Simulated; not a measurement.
# Si2H5ClF2: molecular dynamics (part 1 of 3)

- system: Si2H5ClF2
- method: RKS PBE0-D4/6-31G*

It belongs to a series of runs on one base structure; here: dynamics from the highest image of the converged band. Figures and captions count atoms from 1; the log counts them from 0 in places.

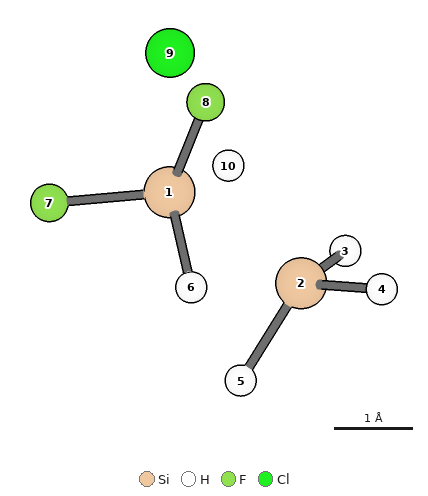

*The structure as given in the input (ball-and-stick view, seen at a tilt; atoms are numbered from 1 in the order of the input).*

Bond lengths as drawn: F–Si 1.59 Å and H–Si 1.48 to 1.49 Å.

**Input file**
```yaml
crystal:
  periodic: [false, false, false]
  atoms:
    - { symbol: Si, position_ang: [-0.226322, 0.019037, 0.138301] }
    - { symbol: Si, position_ang: [-0.111822, 0.105437, 2.665537] }
    - { symbol: H, position_ang: [-1.176367, -0.155788, 3.666876] }
    - { symbol: H, position_ang: [0.997102, -0.873788, 2.775061] }
    - { symbol: H, position_ang: [0.363837, 1.509322, 2.723084] }
    - { symbol: H, position_ang: [1.19339, 0.404214, 0.363294] }
    - { symbol: F, position_ang: [-0.800977, 1.259668, -0.671499] }
    - { symbol: F, position_ang: [-0.09528, -1.375746, -0.611687] }
    - { symbol: Cl, position_ang: [-2.669823, -0.627386, 0.48594] }
    - { symbol: H, position_ang: [-1.354737, -0.253069, 1.431893] }
basis:
  gaussian: { orbitals: "6-31G*" }
hamiltonian:
  xc: pbe0
  dispersion: d4
md:
  timestep: 0.5
  n_steps: 183
  ensemble: nve
  temperature: 100.0
  initial_velocities: maxwell_boltzmann
  seed: 8872
```

Hardware: 2 threads of Arm Neoverse V2, 24 GiB of memory available, shared host.

Run as:
```bash
dft run input.yaml --threads 2 --pin off --max-ram 3072MiB --backend cpu --events-out ev --progress --plain --runs-dir out
```

**The program's output**
```
Engine: dft, aarch64-unknown-linux-gnu
Functional definition: PBE0
  parameter a = 0.25
  parameter kappa = 0.804
  parameter beta = 0.06672455060314922
  exchange = (1 - a)*pbe_x(kappa = kappa, mu = beta*pi^2/3) + a*exact_x
  correlation = pbe_c(beta = beta)
977 factors; integrals over basis functions are off by at most 7.0e-4 eV
mean field evaluation 1: about -33774.3170 eV, gradient 3.8e1 eV
mean field evaluation 2: about -33771.2322 eV, gradient 5.8e1 eV
mean field evaluation 4: about -33776.7187 eV, gradient 5.6e-1 eV
mean field evaluation 8: about -33776.7496 eV, gradient 3.5e-2 eV
mean field -33776.74957687 eV, -1241.2726522469 hartree, gradient 6.0e-5 eV, S^2 0.000000; 0 other end points of the search recorded, 0 dependent functions left out
the calculation of the forces begins
reference -33776.74960741 eV, -1241.2726533691 hartree; 34, 34 occupied and 63, 63 virtual orbitals, 977 factors
md step     0: t =     0.00 fs  T =   100.0 K  F+E_penalty+E_count = -33776.96210122 eV  E_kin = 0.103408 eV  conserved = -33776.85869322 eV  (24 SCF iters)
these checks for a lower state are left out or cut short: starts, cluster_reference, orbital_swaps, neighbouring_geometries, increment
977 factors; integrals over basis functions are off by at most 7.0e-4 eV
mean field evaluation 16: about -33776.7183 eV, gradient 3.9e-1 eV
mean field -33776.74867693 eV, -1241.2726191748 hartree, gradient 2.6e-5 eV, S^2 0.000000; 0 other end points of the search recorded, 0 dependent functions left out
the calculation of the forces begins
reference -33776.74870748 eV, -1241.2726202972 hartree; 34, 34 occupied and 63, 63 virtual orbitals, 977 factors
md step     1: t =     0.50 fs  T =    99.1 K  F+E_penalty+E_count = -33776.96113626 eV  E_kin = 0.102452 eV  conserved = -33776.85868471 eV  (23 SCF iters)
[... from here on the SCF iterations and repeated set-up lines of each step are left out, up to the last step ...]
md step     2: t =     1.00 fs  T =    96.4 K  F+E_penalty+E_count = -33776.95837383 eV  E_kin = 0.099712 eV  conserved = -33776.85866166 eV  (23 SCF iters)
md step     3: t =     1.50 fs  T =    92.4 K  F+E_penalty+E_count = -33776.95417703 eV  E_kin = 0.095549 eV  conserved = -33776.85862817 eV  (23 SCF iters)
md step     4: t =     2.00 fs  T =    87.5 K  F+E_penalty+E_count = -33776.94907534 eV  E_kin = 0.090486 eV  conserved = -33776.85858980 eV  (23 SCF iters)
md step     5: t =     2.50 fs  T =    82.3 K  F+E_penalty+E_count = -33776.94367655 eV  E_kin = 0.085124 eV  conserved = -33776.85855263 eV  (23 SCF iters)
md step     6: t =     3.00 fs  T =    77.4 K  F+E_penalty+E_count = -33776.93857026 eV  E_kin = 0.080048 eV  conserved = -33776.85852211 eV  (23 SCF iters)
md step     7: t =     3.50 fs  T =    73.2 K  F+E_penalty+E_count = -33776.93423953 eV  E_kin = 0.075737 eV  conserved = -33776.85850276 eV  (23 SCF iters)
md step     8: t =     4.00 fs  T =    70.1 K  F+E_penalty+E_count = -33776.93099235 eV  E_kin = 0.072496 eV  conserved = -33776.85849633 eV  (23 SCF iters)
md step     9: t =     4.50 fs  T =    68.1 K  F+E_penalty+E_count = -33776.92892749 eV  E_kin = 0.070424 eV  conserved = -33776.85850352 eV  (23 SCF iters)
md step    10: t =     5.00 fs  T =    67.1 K  F+E_penalty+E_count = -33776.92793196 eV  E_kin = 0.069410 eV  conserved = -33776.85852187 eV  (23 SCF iters)
md step    11: t =     5.50 fs  T =    66.9 K  F+E_penalty+E_count = -33776.92771663 eV  E_kin = 0.069169 eV  conserved = -33776.85854759 eV  (23 SCF iters)
md step    12: t =     6.00 fs  T =    67.0 K  F+E_penalty+E_count = -33776.92787718 eV  E_kin = 0.069302 eV  conserved = -33776.85857551 eV  (23 SCF iters)
md step    13: t =     6.50 fs  T =    67.1 K  F+E_penalty+E_count = -33776.92797374 eV  E_kin = 0.069373 eV  conserved = -33776.85860051 eV  (23 SCF iters)
md step    14: t =     7.00 fs  T =    66.7 K  F+E_penalty+E_count = -33776.92761393 eV  E_kin = 0.068996 eV  conserved = -33776.85861787 eV  (23 SCF iters)
md step    15: t =     7.50 fs  T =    65.7 K  F+E_penalty+E_count = -33776.92652789 eV  E_kin = 0.067904 eV  conserved = -33776.85862416 eV  (23 SCF iters)
md step    16: t =     8.00 fs  T =    63.8 K  F+E_penalty+E_count = -33776.92462245 eV  E_kin = 0.066005 eV  conserved = -33776.85861785 eV  (23 SCF iters)
md step    17: t =     8.50 fs  T =    61.3 K  F+E_penalty+E_count = -33776.92200470 eV  E_kin = 0.063405 eV  conserved = -33776.85859972 eV  (23 SCF iters)
md step    18: t =     9.00 fs  T =    58.4 K  F+E_penalty+E_count = -33776.91896877 eV  E_kin = 0.060396 eV  conserved = -33776.85857299 eV  (23 SCF iters)
md step    19: t =     9.50 fs  T =    55.5 K  F+E_penalty+E_count = -33776.91594481 eV  E_kin = 0.057402 eV  conserved = -33776.85854255 eV  (23 SCF iters)
md step    20: t =    10.00 fs  T =    53.1 K  F+E_penalty+E_count = -33776.91341810 eV  E_kin = 0.054903 eV  conserved = -33776.85851492 eV  (24 SCF iters)
md step    21: t =    10.50 fs  T =    51.6 K  F+E_penalty+E_count = -33776.91182955 eV  E_kin = 0.053334 eV  conserved = -33776.85849591 eV  (23 SCF iters)
md step    22: t =    11.00 fs  T =    51.2 K  F+E_penalty+E_count = -33776.91148133 eV  E_kin = 0.052991 eV  conserved = -33776.85849028 eV  (23 SCF iters)
md step    23: t =    11.50 fs  T =    52.2 K  F+E_penalty+E_count = -33776.91246589 eV  E_kin = 0.053966 eV  conserved = -33776.85849962 eV  (23 SCF iters)
md step    24: t =    12.00 fs  T =    54.3 K  F+E_penalty+E_count = -33776.91463929 eV  E_kin = 0.056117 eV  conserved = -33776.85852240 eV  (23 SCF iters)
md step    25: t =    12.50 fs  T =    57.1 K  F+E_penalty+E_count = -33776.91764555 eV  E_kin = 0.059092 eV  conserved = -33776.85855402 eV  (23 SCF iters)
md step    26: t =    13.00 fs  T =    60.3 K  F+E_penalty+E_count = -33776.92098798 eV  E_kin = 0.062400 eV  conserved = -33776.85858772 eV  (23 SCF iters)
md step    27: t =    13.50 fs  T =    63.4 K  F+E_penalty+E_count = -33776.92413288 eV  E_kin = 0.065516 eV  conserved = -33776.85861685 eV  (23 SCF iters)
md step    28: t =    14.00 fs  T =    65.7 K  F+E_penalty+E_count = -33776.92661923 eV  E_kin = 0.067984 eV  conserved = -33776.85863524 eV  (23 SCF iters)
md step    29: t =    14.50 fs  T =    67.2 K  F+E_penalty+E_count = -33776.92815409 eV  E_kin = 0.069515 eV  conserved = -33776.85863905 eV  (23 SCF iters)
md step    30: t =    15.00 fs  T =    67.7 K  F+E_penalty+E_count = -33776.92867244 eV  E_kin = 0.070045 eV  conserved = -33776.85862777 eV  (23 SCF iters)
md step    31: t =    15.50 fs  T =    67.4 K  F+E_penalty+E_count = -33776.92835001 eV  E_kin = 0.069747 eV  conserved = -33776.85860301 eV  (23 SCF iters)
md step    32: t =    16.00 fs  T =    66.7 K  F+E_penalty+E_count = -33776.92757246 eV  E_kin = 0.069003 eV  conserved = -33776.85856952 eV  (23 SCF iters)
md step    33: t =    16.50 fs  T =    66.1 K  F+E_penalty+E_count = -33776.92686409 eV  E_kin = 0.068331 eV  conserved = -33776.85853337 eV  (23 SCF iters)
md step    34: t =    17.00 fs  T =    66.0 K  F+E_penalty+E_count = -33776.92679361 eV  E_kin = 0.068293 eV  conserved = -33776.85850080 eV  (23 SCF iters)
md step    35: t =    17.50 fs  T =    67.1 K  F+E_penalty+E_count = -33776.92787410 eV  E_kin = 0.069397 eV  conserved = -33776.85847753 eV  (23 SCF iters)
md step    36: t =    18.00 fs  T =    69.6 K  F+E_penalty+E_count = -33776.93047378 eV  E_kin = 0.072006 eV  conserved = -33776.85846755 eV  (23 SCF iters)
md step    37: t =    18.50 fs  T =    73.8 K  F+E_penalty+E_count = -33776.93475334 eV  E_kin = 0.076281 eV  conserved = -33776.85847244 eV  (23 SCF iters)
md step    38: t =    19.00 fs  T =    79.4 K  F+E_penalty+E_count = -33776.94063997 eV  E_kin = 0.082148 eV  conserved = -33776.85849151 eV  (23 SCF iters)
md step    39: t =    19.50 fs  T =    86.4 K  F+E_penalty+E_count = -33776.94784032 eV  E_kin = 0.089319 eV  conserved = -33776.85852137 eV  (24 SCF iters)
md step    40: t =    20.00 fs  T =    94.1 K  F+E_penalty+E_count = -33776.95589151 eV  E_kin = 0.097334 eV  conserved = -33776.85855721 eV  (24 SCF iters)
md step    41: t =    20.50 fs  T =   102.2 K  F+E_penalty+E_count = -33776.96423920 eV  E_kin = 0.105646 eV  conserved = -33776.85859315 eV  (25 SCF iters)
md step    42: t =    21.00 fs  T =   110.0 K  F+E_penalty+E_count = -33776.97233160 eV  E_kin = 0.113709 eV  conserved = -33776.85862303 eV  (23 SCF iters)
md step    43: t =    21.50 fs  T =   117.1 K  F+E_penalty+E_count = -33776.97971562 eV  E_kin = 0.121074 eV  conserved = -33776.85864194 eV  (23 SCF iters)
md step    44: t =    22.00 fs  T =   123.3 K  F+E_penalty+E_count = -33776.98611853 eV  E_kin = 0.127472 eV  conserved = -33776.85864620 eV  (24 SCF iters)
md step    45: t =    22.50 fs  T =   128.5 K  F+E_penalty+E_count = -33776.99150507 eV  E_kin = 0.132871 eV  conserved = -33776.85863450 eV  (24 SCF iters)
md step    46: t =    23.00 fs  T =   133.0 K  F+E_penalty+E_count = -33776.99609790 eV  E_kin = 0.137490 eV  conserved = -33776.85860798 eV  (23 SCF iters)
md step    47: t =    23.50 fs  T =   137.1 K  F+E_penalty+E_count = -33777.00035734 eV  E_kin = 0.141786 eV  conserved = -33776.85857089 eV  (24 SCF iters)
md step    48: t =    24.00 fs  T =   141.6 K  F+E_penalty+E_count = -33777.00491801 eV  E_kin = 0.146390 eV  conserved = -33776.85852841 eV  (24 SCF iters)
md step    49: t =    24.50 fs  T =   147.0 K  F+E_penalty+E_count = -33777.01049632 eV  E_kin = 0.152009 eV  conserved = -33776.85848775 eV  (23 SCF iters)
md step    50: t =    25.00 fs  T =   154.1 K  F+E_penalty+E_count = -33777.01777845 eV  E_kin = 0.159322 eV  conserved = -33776.85845615 eV  (23 SCF iters)
md step    51: t =    25.50 fs  T =   163.3 K  F+E_penalty+E_count = -33777.02731078 eV  E_kin = 0.168873 eV  conserved = -33776.85843793 eV  (24 SCF iters)
md step    52: t =    26.00 fs  T =   175.0 K  F+E_penalty+E_count = -33777.03941987 eV  E_kin = 0.180984 eV  conserved = -33776.85843608 eV  (24 SCF iters)
md step    53: t =    26.50 fs  T =   189.3 K  F+E_penalty+E_count = -33777.05416952 eV  E_kin = 0.195719 eV  conserved = -33776.85845008 eV  (23 SCF iters)
md step    54: t =    27.00 fs  T =   205.9 K  F+E_penalty+E_count = -33777.07136804 eV  E_kin = 0.212891 eV  conserved = -33776.85847667 eV  (24 SCF iters)
md step    55: t =    27.50 fs  T =   224.5 K  F+E_penalty+E_count = -33777.09061866 eV  E_kin = 0.232108 eV  conserved = -33776.85851079 eV  (24 SCF iters)
md step    56: t =    28.00 fs  T =   244.5 K  F+E_penalty+E_count = -33777.11139987 eV  E_kin = 0.252853 eV  conserved = -33776.85854684 eV  (24 SCF iters)
md step    57: t =    28.50 fs  T =   265.5 K  F+E_penalty+E_count = -33777.13315662 eV  E_kin = 0.274578 eV  conserved = -33776.85857885 eV  (24 SCF iters)
md step    58: t =    29.00 fs  T =   287.0 K  F+E_penalty+E_count = -33777.15538896 eV  E_kin = 0.296786 eV  conserved = -33776.85860322 eV  (24 SCF iters)
md step    59: t =    29.50 fs  T =   308.6 K  F+E_penalty+E_count = -33777.17771861 eV  E_kin = 0.319101 eV  conserved = -33776.85861711 eV  (23 SCF iters)
md step    60: t =    30.00 fs  T =   330.1 K  F+E_penalty+E_count = -33777.19993320 eV  E_kin = 0.341314 eV  conserved = -33776.85861964 eV  (24 SCF iters)
md step    61: t =    30.50 fs  T =   351.4 K  F+E_penalty+E_count = -33777.22200170 eV  E_kin = 0.363390 eV  conserved = -33776.85861149 eV  (24 SCF iters)
md step    62: t =    31.00 fs  T =   372.8 K  F+E_penalty+E_count = -33777.24406380 eV  E_kin = 0.385469 eV  conserved = -33776.85859469 eV  (24 SCF iters)
md step    63: t =    31.50 fs  T =   394.4 K  F+E_penalty+E_count = -33777.26639745 eV  E_kin = 0.407825 eV  conserved = -33776.85857286 eV  (26 SCF iters)
md step    64: t =    32.00 fs  T =   416.6 K  F+E_penalty+E_count = -33777.28936709 eV  E_kin = 0.430818 eV  conserved = -33776.85854891 eV  (25 SCF iters)
md step    65: t =    32.50 fs  T =   439.8 K  F+E_penalty+E_count = -33777.31336641 eV  E_kin = 0.454839 eV  conserved = -33776.85852699 eV  (25 SCF iters)
md step    66: t =    33.00 fs  T =   464.4 K  F+E_penalty+E_count = -33777.33875555 eV  E_kin = 0.480245 eV  conserved = -33776.85851051 eV  (25 SCF iters, 3 dispersion substeps)
md step    67: t =    33.50 fs  T =   490.6 K  F+E_penalty+E_count = -33777.36580649 eV  E_kin = 0.507304 eV  conserved = -33776.85850220 eV  (24 SCF iters, 3 dispersion substeps)
md step    68: t =    34.00 fs  T =   518.5 K  F+E_penalty+E_count = -33777.39466121 eV  E_kin = 0.536158 eV  conserved = -33776.85850343 eV  (25 SCF iters, 3 dispersion substeps)
md step    69: t =    34.50 fs  T =   548.1 K  F+E_penalty+E_count = -33777.42531000 eV  E_kin = 0.566796 eV  conserved = -33776.85851438 eV  (25 SCF iters, 3 dispersion substeps)
md step    70: t =    35.00 fs  T =   579.3 K  F+E_penalty+E_count = -33777.45759171 eV  E_kin = 0.599058 eV  conserved = -33776.85853333 eV  (23 SCF iters, 3 dispersion substeps)
md step    71: t =    35.50 fs  T =   611.8 K  F+E_penalty+E_count = -33777.49121920 eV  E_kin = 0.632662 eV  conserved = -33776.85855742 eV  (24 SCF iters, 3 dispersion substeps)
md step    72: t =    36.00 fs  T =   645.3 K  F+E_penalty+E_count = -33777.52582508 eV  E_kin = 0.667242 eV  conserved = -33776.85858261 eV  (24 SCF iters, 3 dispersion substeps)
md step    73: t =    36.50 fs  T =   679.3 K  F+E_penalty+E_count = -33777.56102294 eV  E_kin = 0.702418 eV  conserved = -33776.85860489 eV  (24 SCF iters, 3 dispersion substeps)
md step    74: t =    37.00 fs  T =   713.5 K  F+E_penalty+E_count = -33777.59647136 eV  E_kin = 0.737851 eV  conserved = -33776.85862041 eV  (25 SCF iters, 3 dispersion substeps)
md step    75: t =    37.50 fs  T =   747.8 K  F+E_penalty+E_count = -33777.63193076 eV  E_kin = 0.773304 eV  conserved = -33776.85862713 eV  (28 SCF iters, 3 dispersion substeps)
md step    76: t =    38.00 fs  T =   782.0 K  F+E_penalty+E_count = -33777.66729734 eV  E_kin = 0.808673 eV  conserved = -33776.85862440 eV  (30 SCF iters, 3 dispersion substeps)
md step    77: t =    38.50 fs  T =   816.2 K  F+E_penalty+E_count = -33777.70260986 eV  E_kin = 0.843996 eV  conserved = -33776.85861425 eV  (30 SCF iters, 3 dispersion substeps)
md step    78: t =    39.00 fs  T =   850.4 K  F+E_penalty+E_count = -33777.73802234 eV  E_kin = 0.879423 eV  conserved = -33776.85859979 eV  (30 SCF iters, 3 dispersion substeps)
md step    79: t =    39.50 fs  T =   885.0 K  F+E_penalty+E_count = -33777.77375240 eV  E_kin = 0.915167 eV  conserved = -33776.85858537 eV  (30 SCF iters, 3 dispersion substeps)
md step    80: t =    40.00 fs  T =   920.1 K  F+E_penalty+E_count = -33777.81001332 eV  E_kin = 0.951438 eV  conserved = -33776.85857569 eV  (29 SCF iters, 3 dispersion substeps)
md step    81: t =    40.50 fs  T =   955.8 K  F+E_penalty+E_count = -33777.84694380 eV  E_kin = 0.988370 eV  conserved = -33776.85857406 eV  (30 SCF iters, 3 dispersion substeps)
md step    82: t =    41.00 fs  T =   992.2 K  F+E_penalty+E_count = -33777.88455352 eV  E_kin = 1.025970 eV  conserved = -33776.85858356 eV  (30 SCF iters, 3 dispersion substeps)
md step    83: t =    41.50 fs  T =  1029.0 K  F+E_penalty+E_count = -33777.92268827 eV  E_kin = 1.064085 eV  conserved = -33776.85860346 eV  (26 SCF iters, 3 dispersion substeps)
md step    84: t =    42.00 fs  T =  1066.1 K  F+E_penalty+E_count = -33777.96103313 eV  E_kin = 1.102402 eV  conserved = -33776.85863160 eV  (29 SCF iters, 3 dispersion substeps)
md step    85: t =    42.50 fs  T =  1102.9 K  F+E_penalty+E_count = -33777.99914770 eV  E_kin = 1.140483 eV  conserved = -33776.85866476 eV  (30 SCF iters, 3 dispersion substeps)
md step    86: t =    43.00 fs  T =  1139.0 K  F+E_penalty+E_count = -33778.03652926 eV  E_kin = 1.177832 eV  conserved = -33776.85869707 eV  (29 SCF iters, 3 dispersion substeps)
md step    87: t =    43.50 fs  T =  1174.0 K  F+E_penalty+E_count = -33778.07269875 eV  E_kin = 1.213976 eV  conserved = -33776.85872307 eV  (30 SCF iters, 3 dispersion substeps)
md step    88: t =    44.00 fs  T =  1207.4 K  F+E_penalty+E_count = -33778.10728658 eV  E_kin = 1.248548 eV  conserved = -33776.85873872 eV  (29 SCF iters, 3 dispersion substeps)
md step    89: t =    44.50 fs  T =  1239.1 K  F+E_penalty+E_count = -33778.14009980 eV  E_kin = 1.281358 eV  conserved = -33776.85874164 eV  (29 SCF iters, 3 dispersion substeps)
md step    90: t =    45.00 fs  T =  1269.2 K  F+E_penalty+E_count = -33778.17115544 eV  E_kin = 1.312424 eV  conserved = -33776.85873165 eV  (29 SCF iters, 3 dispersion substeps)
md step    91: t =    45.50 fs  T =  1297.7 K  F+E_penalty+E_count = -33778.20067275 eV  E_kin = 1.341960 eV  conserved = -33776.85871268 eV  (29 SCF iters, 3 dispersion substeps)
md step    92: t =    46.00 fs  T =  1325.2 K  F+E_penalty+E_count = -33778.22901944 eV  E_kin = 1.370330 eV  conserved = -33776.85868958 eV  (28 SCF iters, 3 dispersion substeps)
md step    93: t =    46.50 fs  T =  1351.9 K  F+E_penalty+E_count = -33778.25663208 eV  E_kin = 1.397964 eV  conserved = -33776.85866823 eV  (28 SCF iters, 3 dispersion substeps)
md step    94: t =    47.00 fs  T =  1378.3 K  F+E_penalty+E_count = -33778.28392386 eV  E_kin = 1.425270 eV  conserved = -33776.85865426 eV  (28 SCF iters, 3 dispersion substeps)
md step    95: t =    47.50 fs  T =  1404.7 K  F+E_penalty+E_count = -33778.31119827 eV  E_kin = 1.452547 eV  conserved = -33776.85865083 eV  (28 SCF iters, 3 dispersion substeps)
md step    96: t =    48.00 fs  T =  1431.2 K  F+E_penalty+E_count = -33778.33858847 eV  E_kin = 1.479929 eV  conserved = -33776.85865982 eV  (29 SCF iters, 3 dispersion substeps)
md step    97: t =    48.50 fs  T =  1457.7 K  F+E_penalty+E_count = -33778.36602568 eV  E_kin = 1.507344 eV  conserved = -33776.85868129 eV  (28 SCF iters, 3 dispersion substeps)
md step    98: t =    49.00 fs  T =  1484.0 K  F+E_penalty+E_count = -33778.39323966 eV  E_kin = 1.534527 eV  conserved = -33776.85871236 eV  (28 SCF iters, 3 dispersion substeps)
md step    99: t =    49.50 fs  T =  1509.6 K  F+E_penalty+E_count = -33778.41979270 eV  E_kin = 1.561043 eV  conserved = -33776.85875001 eV  (28 SCF iters, 3 dispersion substeps)
md step   100: t =    50.00 fs  T =  1534.1 K  F+E_penalty+E_count = -33778.44513352 eV  E_kin = 1.586344 eV  conserved = -33776.85878953 eV  (28 SCF iters, 3 dispersion substeps)
md step   101: t =    50.50 fs  T =  1556.8 K  F+E_penalty+E_count = -33778.46867150 eV  E_kin = 1.609845 eV  conserved = -33776.85882643 eV  (27 SCF iters, 3 dispersion substeps)
```

Timing: the PBE0-D4/6-31G* dynamics run behind this (10 atoms in its input) took 7.2 min of wall time on 2 threads of Arm Neoverse V2. The machine was shared, and the program was a development build.
